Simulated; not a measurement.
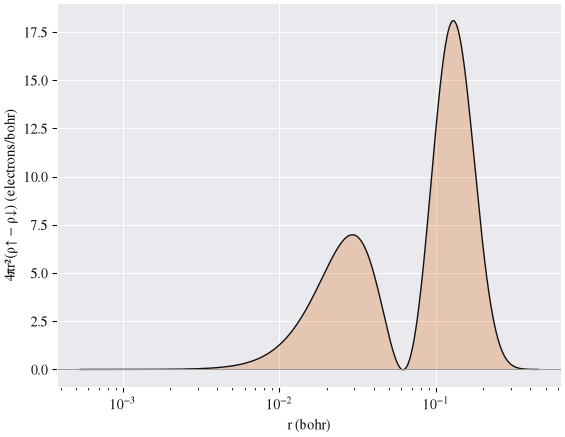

Pu⁷⁸⁺ (Z = 94, 16 electrons) in the configuration [Ne] 3s2 3p4 (high spin). Computed with the in-house radial solver: scalar-relativistic Kohn-Sham, LDA (Slater exchange, Perdew-Wang correlation), spin-polarised, spherical densities, point nucleus.

```
Z 94
configuration [Ne] 3s2 3p4
relativity scalar-relativistic
functional lda,pw
spin polarised
nucleus point
c 137.035999084
```

The plot shows the radial spin density.

Q: Read the plot.

Answer: The curve integrates to 2 unpaired electrons, held by 3p (+2). Its largest value, 18.1 electrons/bohr, lies near r = 0.13 bohr. Regions of the opposite sign are negligible.

Timing: the run behind this took 0.17 s on one thread (processor not recorded).
